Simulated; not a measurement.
# Simulated STM of Ir(110)-(2x1)-Se, longbridge site, part 3 of 3

Aim: Tersoff-Hamann images and vacuum spectra of Ir(110)-(2x1)-Se, longbridge site.

Plane-wave DFT, PBE, built-in PAW (the session's first sound run).

So far, work function, upper face (eV): step 2 (relaxing the slab) 4.94; step 3 (band densities for the images) 4.95.

## (4) Another functional: hamiltonian.xc = "rpbe"

This step: plane-wave DFT, RPBE, built-in PAW; Tersoff-Hamann images, but for the change named below.

The geometry is kept and the functional is RPBE; other changes against the main runs: but for the change named below files.

The input, input.yaml:

```yaml
crystal:
  lattice:
    - [3.84, 0.0, 0.0]
    - [0.0, 5.4305800795, 0.0]
    - [0.0, 0.0, 24.2739964731]
  atoms:
    - { symbol: Ir, position: [0.0, 0.0, 0.3501689559] }
    - { symbol: Ir, position: [0.0, 0.5, 0.3501689559] }
    - { symbol: Ir, position: [0.5, 0.25, 0.4060989722] }
    - { symbol: Ir, position: [0.5, 0.75, 0.4060989722] }
    - { symbol: Ir, position: [0.0, 0.0, 0.4613690514] }
    - { symbol: Ir, position: [0.0, 0.5, 0.4605243604] }
    - { symbol: Ir, position: [0.5, 0.2504596088, 0.5195908585] }
    - { symbol: Ir, position: [0.5, 0.7495403912, 0.5195908585] }
    - { symbol: Ir, position: [0.0, 0.0, 0.5758679001] }
    - { symbol: Ir, position: [0.0, 0.5, 0.5691236841] }
    - { symbol: Se, position: [0.5, 0.0, 0.639652822] }
kpoints:
  mp_grid: { grid: [16, 12, 1] }
hamiltonian:
  xc: rpbe
scf:
  occupations: { method: fermi_dirac, width: 0.05 }
  convergence: { dr2_threshold: 1.0e-09 }
  n_extra_bands: 23
efield:
  axis: 3
  dipole_correction: true
  ramp_position: 0.97
  ramp_width: 0.06
output:
  band_densities: [{ e_range: [-0.5, 0] }, { e_range: [0, 0.5] }]
  write_potential: true
  write_density: true
  volumetric_format: npy
```

Launch:

```
> dft run input.yaml --threads 4 --pin off --max-ram 6144MiB --backend cpu --events-out ev --progress --plain --runs-dir out
```

Numbers of over 12 decimals in the logs are rounded to 6 here.

Output:

```text
[...]
Crystal: 11 atoms, lattice volume = 506.196 Å³
Basis set: ecut = 420 eV, 9923 PW (Γ)
Bands: 116, of which v1, the nominal top of the filled ones, is band 93 counted from 1 (92 counted from 0)
Symmetry: 4 space group operations
[...]
k-points: 63 of 192
[...]
SCF iter   1: F=—  HF=-124957.178181 eV  |F-HF|=—  |Δ(HF+E_count)|=         —  Δρ=6.77e-3  dr2=9.68e-1  ethr=1.77e-3  p=0.021 e·Å  D=7.36e-3 V/Å  ΔV_dip=-0.18 eV  dr2_dipole=2.83e-1  V_vac-E_F(+/−)=4.62/4.80 eV  ⟨swp⟩=7.8  Hψ=30788  notcnv=0  defer=281
[...]
SCF iter  12: F=-124957.159039 eV  HF=-124957.159039 eV  |F-HF|=2.76e-10  |Δ(HF+E_count)|=  5.82e-10  Δρ=1.08e-7  dr2=2.51e-10  ethr=1.00e-12  p=0.001 e·Å  D=2.89e-4 V/Å  ΔV_dip=-0.01 eV  dr2_dipole=5.69e-11  V_vac-E_F(+/−)=4.86/4.87 eV  ⟨swp⟩=14.4  Hψ=23304  notcnv=0
SCF 1 converged in 12 iterations: F = -124957.159039 eV  dr2 = 2.51e-10
[...]
SCF converged after 12 iterations
Free energy (F): -124957.159039 eV
[...]
Internal energy: -124957.024871 eV  (E = F + TS)
E sigma→0 (E₀):  -124957.091955 eV
Entropy (-TS):   -0.134168 eV (-12.197 meV/atom)
Fermi energy:    4.338206 eV
Dipole field:    D = 0.000282 V/Å  (p = 0.000789 e·Å, saw-weighted, corrected)
Work function:   Φ+ = 4.8622 eV   Φ− = 4.8691 eV
[...]
--- Band table (eV; the first three rows and the last of 63) ---
  k-point 0: bands = [... 89 lower, 4.2385, 4.3233, 4.3565, 4.7316, 4.8823, 4.9341, 4.9663, 5.0000, ... 19 higher]
  k-point 1: bands = [... 89 lower, 4.2396, 4.2485, 4.4046, 4.6695, 4.8348, 4.8913, 4.9674, 4.9681, ... 19 higher]
  k-point 2: bands = [... 89 lower, 4.1137, 4.2340, 4.4382, 4.5191, 4.6475, 4.7653, 4.8752, 4.9315, ... 19 higher]
  k-point 62: bands = [... 89 lower, 3.2855, 3.4767, 3.6102, 4.0076, 4.0299, 4.1108, 4.2465, 4.4167, ... 19 higher]
--- Band densities, each state counted as filled ---
  window                                       electrons  max residual (eV)  cut levels
  e_range: [-0.5, 0]                            7.145833             5.2e-6           0
  e_range: [0, 0.5]                             7.489583             7.0e-5           0
```

Run time: 1.7 min. Hardware: 4 threads of Intel Xeon Platinum 8488C (Sapphire Rapids), shared host; peak memory 4 GiB; 6.8 min of CPU time.

This step gave:

```yaml
energy_at_zero_smearing: -124957.0920 eV
work_function_upper_face: 4.862 eV
dipole_along_the_normal: 7.89e-4 e·Å
decay_constant_at_minus_0p5_v: 1.220 Å⁻¹
decay_constant_at_plus_0p5_v: 1.203 Å⁻¹
```

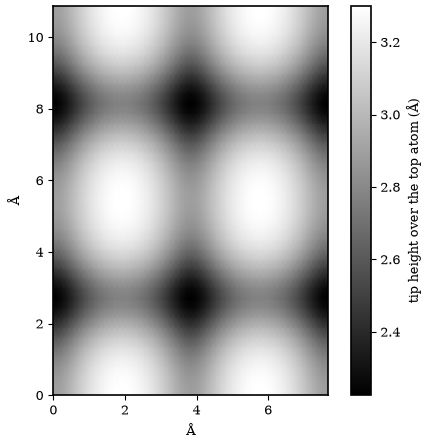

Tip height over the top atom over a1 and a2. Constant current at the density 4.100e-05 e/Å^3, sample bias -0.5 V. The cell is repeated, with its origin at the lower left corner.

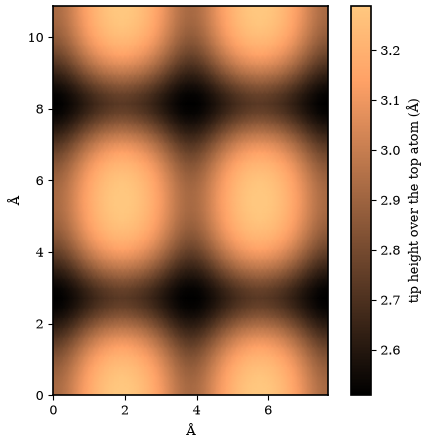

Tip height over the top atom over a1 and a2. Constant current at the density 4.121e-05 e/Å^3, sample bias +0.5 V. The cell is repeated, with its origin at the lower left corner.

The work function comes to 4.86 eV, -0.09 eV from the first level.

## (5) Another functional: hamiltonian.xc = "lda"

This step: plane-wave DFT, LDA, built-in PAW; Tersoff-Hamann images, but for the change named below.

The geometry is kept and the functional is LDA; other changes against the main runs: but for the change named below files.

Changes to input.yaml since step 4:

```diff
@@ -20,3 +20,3 @@
 hamiltonian:
-  xc: rpbe
+  xc: lda
 scf:
```

Output:

```text
[...]
Crystal: 11 atoms, lattice volume = 506.196 Å³
Basis set: ecut = 420 eV, 9923 PW (Γ)
Bands: 116, of which v1, the nominal top of the filled ones, is band 93 counted from 1 (92 counted from 0)
Symmetry: 4 space group operations
[...]
k-points: 63 of 192
[...]
SCF iter   1: F=—  HF=-122009.330299 eV  |F-HF|=—  |Δ(HF+E_count)|=         —  Δρ=7.46e-3  dr2=8.87e-1  ethr=1.77e-3  p=0.021 e·Å  D=7.36e-3 V/Å  ΔV_dip=-0.18 eV  dr2_dipole=2.38e-1  V_vac-E_F(+/−)=5.03/5.20 eV  ⟨swp⟩=7.8  Hψ=31140  notcnv=0  defer=251
[...]
SCF iter  11: F=-122009.288291 eV  HF=-122009.288291 eV  |F-HF|=8.88e-10  |Δ(HF+E_count)|=   7.42e-9  Δρ=2.63e-7  dr2=7.03e-10  ethr=1.00e-12  p=0.023 e·Å  D=8.14e-3 V/Å  ΔV_dip=-0.20 eV  dr2_dipole=3.34e-12  V_vac-E_F(+/−)=5.19/5.39 eV  ⟨swp⟩=15.4  Hψ=26689  notcnv=0
SCF 1 converged in 11 iterations: F = -122009.288291 eV  dr2 = 7.03e-10
[...]
SCF converged after 11 iterations
Free energy (F): -122009.288291 eV
[...]
Internal energy: -122009.153409 eV  (E = F + TS)
E sigma→0 (E₀):  -122009.220850 eV
Entropy (-TS):   -0.134882 eV (-12.262 meV/atom)
Fermi energy:    3.908343 eV
Dipole field:    D = 0.008145 V/Å  (p = 0.022786 e·Å, saw-weighted, corrected)
Work function:   Φ+ = 5.1944 eV   Φ− = 5.3921 eV
[...]
--- Band table (eV; the first three rows and the last of 63) ---
  k-point 0: bands = [... 89 lower, 3.8023, 3.8731, 3.9253, 4.3204, 4.4322, 4.5221, 4.5241, 4.5399, ... 19 higher]
  k-point 1: bands = [... 89 lower, 3.8057, 3.8162, 3.9581, 4.2573, 4.3957, 4.4542, 4.5229, 4.5286, ... 19 higher]
  k-point 2: bands = [... 89 lower, 3.6825, 3.8032, 3.9970, 4.1049, 4.2179, 4.3103, 4.4490, 4.4898, ... 19 higher]
  k-point 62: bands = [... 89 lower, 2.8473, 3.0364, 3.1589, 3.5806, 3.6144, 3.6712, 3.8276, 3.9774, ... 19 higher]
--- Band densities, each state counted as filled ---
  window                                       electrons  max residual (eV)  cut levels
  e_range: [-0.5, 0]                            7.187500             5.3e-6           0
  e_range: [0, 0.5]                             7.468750             9.7e-5           0
```

Run time: 1.7 min. Hardware: 4 threads; peak memory 4 GiB.

Numbers from this step:

- energy at zero smearing: -122009.2208 eV
- work function, upper face: 5.194 eV
- work function, lower face: 5.392 eV
- dipole along the normal: 0.02279 e·Å
- decay constant at -0.5 V: 1.272 Å⁻¹
- decay constant at +0.5 V: 1.241 Å⁻¹
- step between the vacuum levels: -0.1977 eV

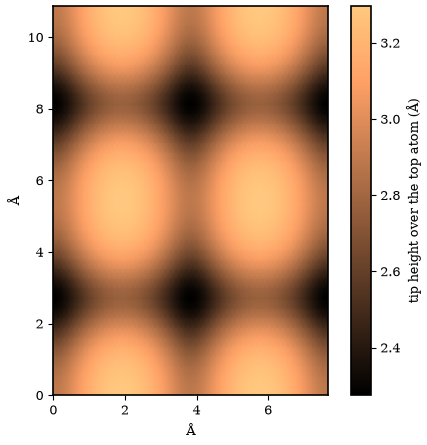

Tip height over the top atom over a1 and a2. Constant current at the density 3.318e-05 e/Å^3, sample bias -0.5 V. The cell is repeated, with its origin at the lower left corner.

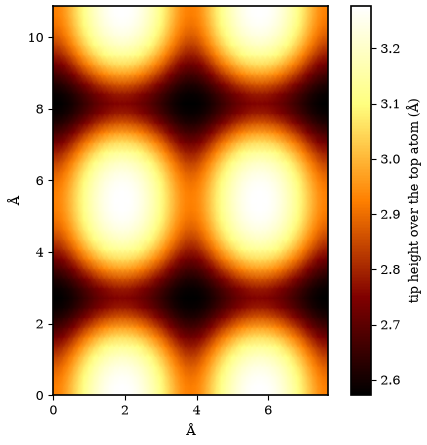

Tip height over the top atom over a1 and a2. Constant current at the density 3.536e-05 e/Å^3, sample bias +0.5 V. The cell is repeated, with its origin at the lower left corner.

The work function comes to 5.19 eV, +0.24 eV from the first level.

## (6) Varying the input

This step: plane-wave DFT, PBE, built-in PAW; Tersoff-Hamann images.

A run with a changed input: it repeats the earlier run that gave the images with kpoints.mp_grid.grid from [16, 12, 1] to [4, 3, 1]; its output block differs too.

Changes to input.yaml since step 5:

```diff
@@ -18,5 +18,5 @@
 kpoints:
-  mp_grid: { grid: [16, 12, 1] }
+  mp_grid: { grid: [4, 3, 1] }
 hamiltonian:
-  xc: lda
+  xc: pbe
 scf:
```

Output:

```text
[...]
Crystal: 11 atoms, lattice volume = 506.196 Å³
Basis set: ecut = 420 eV, 9923 PW (Γ)
Bands: 116, of which v1, the nominal top of the filled ones, is band 93 counted from 1 (92 counted from 0)
Symmetry: 4 space group operations
[...]
k-points: 6 of 12
[...]
SCF iter   1: F=—  HF=-124816.022628 eV  |F-HF|=—  |Δ(HF+E_count)|=         —  Δρ=7.04e-3  dr2=9.82e-1  ethr=1.77e-3  p=0.021 e·Å  D=7.36e-3 V/Å  ΔV_dip=-0.18 eV  dr2_dipole=3.00e-1  V_vac-E_F(+/−)=4.69/4.87 eV  ⟨swp⟩=7.8  Hψ=2999  notcnv=0  defer=17
[...]
SCF iter  13: F=-124815.994366 eV  HF=-124815.994366 eV  |F-HF|=5.53e-10  |Δ(HF+E_count)|=  9.17e-10  Δρ=1.51e-7  dr2=3.04e-10  ethr=1.00e-12  p=0.008 e·Å  D=2.69e-3 V/Å  ΔV_dip=-0.07 eV  dr2_dipole=5.95e-13  V_vac-E_F(+/−)=4.96/5.02 eV  ⟨swp⟩=13.2  Hψ=2156  notcnv=0
SCF 1 converged in 13 iterations: F = -124815.994366 eV  dr2 = 3.04e-10
[...]
SCF converged after 13 iterations
Free energy (F): -124815.994366 eV
[...]
Internal energy: -124815.819492 eV  (E = F + TS)
E sigma→0 (E₀):  -124815.906929 eV
Entropy (-TS):   -0.174874 eV (-15.898 meV/atom)
Fermi energy:    4.226911 eV
Dipole field:    D = 0.002691 V/Å  (p = 0.007527 e·Å, saw-weighted, corrected)
Work function:   Φ+ = 4.9589 eV   Φ− = 5.0242 eV
[...]
--- Band table (eV; the first three rows and the last of 6) ---
  k-point 0: bands = [... 89 lower, 4.1218, 4.2115, 4.2251, 4.6349, 4.7590, 4.8393, 4.8515, 4.8777, ... 19 higher]
  k-point 1: bands = [... 89 lower, 3.7671, 3.7984, 4.0848, 4.1897, 4.2357, 4.3197, 4.5628, 4.6044, ... 19 higher]
  k-point 2: bands = [... 89 lower, 3.6262, 4.0565, 4.2570, 4.3704, 4.5142, 4.6105, 4.6700, 4.9829, ... 19 higher]
  k-point 5: bands = [... 89 lower, 3.1879, 3.6233, 3.6711, 3.8858, 4.1085, 4.1772, 4.2292, 4.3492, ... 19 higher]
--- Band densities, each state counted as filled ---
  window                                       electrons  max residual (eV)  cut levels
  e_range: [-0.5, 0]                            6.166667             3.1e-6           0
  e_range: [0, 0.5]                             8.166667             2.8e-5           0
```

Run time: 11 s. Hardware: 4 threads; peak memory 1.5 GiB; 41 s of CPU time.

| quantity | this run | earlier run | difference |
| --- | --- | --- | --- |
| work function, upper face (eV) | 4.959 | 4.950 | 0.0087 |
| work function, lower face (eV) | 5.024 | 5.031 | -0.0068 |
| dipole along the normal (e·Å) | 0.007527 | 0.009306 | -0.0018 |
| decay constant at -0.5 V (Å⁻¹) | 1.232 | 1.236 | -0.0039 |
| corrugation at -0.5 V, setpoint from 3 Å (Å) | 1.104 | 1.071 | 0.034 |
| decay constant at +0.5 V (Å⁻¹) | 1.250 | 1.215 | 0.035 |
| corrugation at +0.5 V, setpoint from 3 Å (Å) | 0.8754 | 0.7661 | 0.11 |

What moves beyond 0.01 in its unit (for the dipole 0.5 % and 5e-5 e·Å, for corrugations under 0.1 Å a tenth of their size): dipole along the normal (-0.00178 e·Å), corrugation at +0.5 V, setpoint from 3 Å (+0.109 Å), decay constant at +0.5 V (+0.035 Å⁻¹) and corrugation at -0.5 V, setpoint from 3 Å (+0.0335 Å).

The change shows in the results, which are not taken further.

## (7) A changed input

An input spoilt on purpose, to show how the run answers: it repeats the earlier run that gave the images with efield.ramp_width from 0.06 to 0.9, and scf.max_iter set to 100; its output block differs too.

Changes to input.yaml since step 6:

```diff
@@ -18,3 +18,3 @@
 kpoints:
-  mp_grid: { grid: [4, 3, 1] }
+  mp_grid: { grid: [16, 12, 1] }
 hamiltonian:
@@ -25,2 +25,3 @@
   n_extra_bands: 23
+  max_iter: 100
 efield:
@@ -29,3 +30,3 @@
   ramp_position: 0.97
-  ramp_width: 0.06
+  ramp_width: 0.9
 output:
```

Output:

```text
scf.n_extra_bands = 23 over 93 filled bands (N_el = 186.0): the run solves 116 bands
Engine: dft, x86_64-unknown-linux-gnu
Pseudopotentials: kind: paw
Pseudopotential: Ir, paw, valence charge 17, recommended cutoff 420 eV (normal), Ir.paw
Pseudopotential: Se, paw, valence charge 16, recommended cutoff 420 eV (normal), Se.paw
Functional definition: PBE
  parameter kappa = 0.804
  parameter beta = 0.066725
  exchange = pbe_x(kappa = kappa, mu = beta*pi^2/3)
  correlation = pbe_c(beta = beta)
Crystal: 11 atoms, lattice volume = 506.196 Å³
Basis set: ecut = 420 eV, 9923 PW (Γ)
Bands: 116, of which v1, the nominal top of the filled ones, is band 93 counted from 1 (92 counted from 0)
Symmetry: 4 space group operations
Space group: Pmm2 (ITA 25), of the structure as read, at distance tolerance 8.0e-5 Å
k-points: 63 of 192
Non-local potential: Ir, projectors of the file, l = 0: 3, l = 1: 2, l = 2: 2, l = 3: 1
Non-local potential: Se, projectors of the file, l = 0: 2, l = 1: 2, l = 2: 3, l = 3: 1
PAW form: soft (Blöchl's): semilocal exchange-correlation on the pseudo side does not see the compensation charge
PAW one-centre angular grid: Ir, 590 points (default); XC on 64 Gauss nodes
PAW one-centre angular grid: Se, 590 points (default); XC on 64 Gauss nodes
Initial density: superposition of atomic densities (neutral atoms: chi_scale 0, normalization atom), corrected by the library's trained network
Initial wavefunctions: pseudopotential atomic-orbital guess
Functional: x = pbe(κ = 0.804, μ = 0.219515), c = pbe(β = 0.066725)
Error: efield: ion 0 (Ir) at fractional coordinate 0.3502 along the field axis lies inside the sawtooth ramp with 2 of the planes that the density is read on at each end, [0.9589, 0.8811] — the ramp must sit in vacuum (an ion there feels the fictitious reversed slope); set or move the ramp (efield.ramp_position / ramp_width) or move the geometry
```

The job ended after 0.77 s (4 threads; peak memory 1.5 GiB).

The input was rejected at the start.

The program's message: “Error: efield: ion 0 (Ir) at fractional coordinate 0.3502 along the field axis lies inside the sawtooth ramp with 2 of the planes that the density is read on at each end, [0.9589, 0.8811] — the ramp m …”

The fault put into the input: a ramp so wide that it reaches the atoms.

## (8) Results

| Property | Result |
| --- | --- |
| work function | 4.95 eV |
| filled states, sample bias -0.1 V, setpoint the mean density at 3 Å | corrugation 0.95 Å, highest over Se |
| filled states, sample bias -0.1 V, setpoint the mean density at 5 Å | corrugation 0.30 Å, highest over Se |
| filled states, sample bias -0.5 V, setpoint the mean density at 3 Å | corrugation 1.1 Å, highest over Se |
| filled states, sample bias -0.5 V, setpoint the mean density at 5 Å | corrugation 0.37 Å, highest over Se |
| filled states, sample bias -1 V, setpoint the mean density at 3 Å | corrugation 1.1 Å, highest over Se |
| filled states, sample bias -1 V, setpoint the mean density at 5 Å | corrugation 0.41 Å, highest over Se |
| empty states, sample bias +0.1 V, setpoint the mean density at 3 Å | corrugation 0.83 Å, highest over Se |
| empty states, sample bias +0.1 V, setpoint the mean density at 5 Å | corrugation 0.30 Å, highest over Se |
| empty states, sample bias +0.5 V, setpoint the mean density at 3 Å | corrugation 0.77 Å, highest over Se |
| empty states, sample bias +0.5 V, setpoint the mean density at 5 Å | corrugation 0.36 Å, highest over Se |
| empty states, sample bias +1 V, setpoint the mean density at 3 Å | corrugation 0.78 Å, highest over Se |
| empty states, sample bias +1 V, setpoint the mean density at 5 Å | corrugation 0.35 Å, highest over Se |

In words: The bright spots lie over Se in the filled states and over Se in the empty states, with corrugations from 0.30 to 1.1 Å. Between 3 and 5 Å the density falls as exp(−2κz) with κ from 1.15 to 1.25 Å⁻¹, so the current drops by a factor of 10 to 12 per ångström. Windows of 0.1 eV or less hold few states of the mesh, so their images are sensitive to sampling. The Tersoff-Hamann model takes an s-wave tip and leaves out forces between tip and sample. The in-plane cell was held at the value typed in, not relaxed. Spin-orbit coupling is left out, which matters for the bands of elements this heavy.

[Logs are printed without paths, hosts, clocks, repeated set-up lines and the standing remarks that a program may print on its own settings, such as how far it seeks lower states.]

[Hosts, paths, dates, database ids (printed as entryN), source tags and the programs' standing remarks are cut or masked in the printed files.]
